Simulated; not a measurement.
## TiSi (model cell, started as CsCl type), mode at q = (0, -0.5, -0.5) of 191.4i cm⁻¹, pattern of space group no. 51: energy from the parent against largest atomic shift, fitted and tested on a withheld row

System: TiSi (model cell, started as CsCl type), mode at q = (0, -0.5, -0.5) of 191.4i cm⁻¹, pattern of space group no. 51, 2 Ti and 2 Si in the cell. Cell as run: a = 3.079, b = 4.354, c = 4.354 Å, angles 90.0, 90.0, 90.0°, 4 atoms. From the study “TiSi (model cell, started as CsCl type): a soft mode frozen in”.

Method: DFT PBEsol, scalar-relativistic, plane waves, PAW. Settings shared by all rows: cutoff 420 eV, Methfessel-Paxton occupations, smearing width 0.15 eV. Each path keeps the symmetry of its pattern, so a lower phase may lie along a pattern not tried. The starting cell was built on a prototype and not taken from a measurement, so the phase need not exist.

Computed values, one withheld:

| largest atomic shift (Å) | energy from the parent (meV/atom) |
| --- | --- |
| 0 | 0.0 |
| 0.04 | -3.0 |
| 0.08 | -11.5 |
| 0.14 | -30.3 |
| 0.22 | -57.9 |
| 0.32 | ? |
| 0.45 | -37.4 |
| 0.6 | 103.5 |

Fit the rows given and predict the energy from the parent at largest atomic shift = 0.32 Å.

**Law.** Measured from the parent, where it is zero, the energy is expanded in even powers of the amplitude, as for a mode whose two signs are alike. In symbols, E = c2 u² + c4 u⁴ + c6 u⁶, with energy from the parent in meV/atom.

**Fit.** Least squares on 6 rows gives c2 = -1658.28, c4 = 9688.64 and c6 = -11899.4.

| largest atomic shift (Å) | computed | fit | computed − fit |
| --- | --- | --- | --- |
| 0.04 | -3.0 | -2.63 | -0.37 |
| 0.08 | -11.5 | -10.22 | -1.28 |
| 0.14 | -30.3 | -28.87 | -1.43 |
| 0.22 | -57.9 | -58.91 | 1.01 |
| 0.45 | -37.4 | -37.32 | -0.08 |
| 0.6 | 103.5 | 103.49 | 0.01 |

The quadratic term is negative, so the parent is unstable along this mode; the fit's minimum lies at u = 0.326 Å, 81.1 meV/atom down.

**Prediction.** At largest atomic shift = 0.32 Å the law predicts -80.99 meV/atom. The computed value is -74.5 meV/atom, 6.49 above the prediction (8.0 % of it). The row lies between fitted rows, so this is an interpolation. The miss is 7.2 times the rms residual of the fit, 0.90.

So the prediction fails: the law follows the fitted rows but not this one.

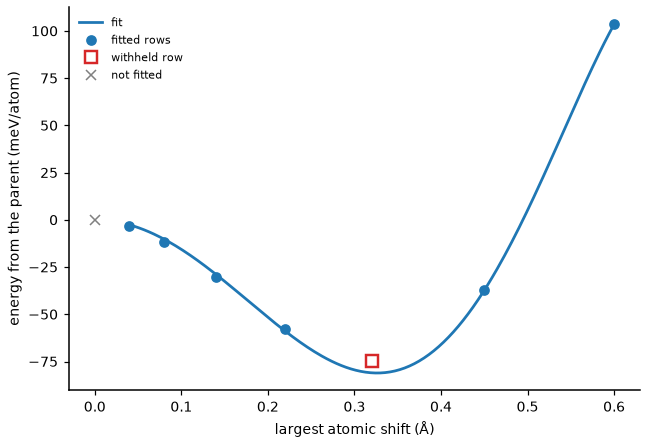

The rows, the fitted law and the withheld row.

Measured cost of this study's runs, whether or not they are used above (PBEsol, TiSi, cutoff 420 eV), all on 4 threads of Arm Neoverse V2, shared host:

| run | atoms | k-mesh | q-mesh | runs | wall time |
| --- | --- | --- | --- | --- | --- |
| SCF | 2 | 6×6×6 | – | 1 | 0.47 s |
| cell relaxation | 2 | 12×12×12 | – | 2 | 1.6 to 2.2 s each |
| DFPT phonons | 2 | 12×12×12 | 4×4×4 | 1 | 2 min |
| SCF | 8 | 10×8×4 | – | 9 | 4.6 to 7.4 s each |
| cell relaxation | 8 | 10×8×4 | – | 1 | 62 s |
| DFPT phonons | 8 | 10×8×4 | – | 1 | 2.1 min |
| SCF | 4 | 12×8×8 | – | 8 | 1.4 to 3 s each |

[Hosts, paths, dates, database ids (printed as entryN), source tags and the programs' standing remarks are cut or masked in the printed files.]
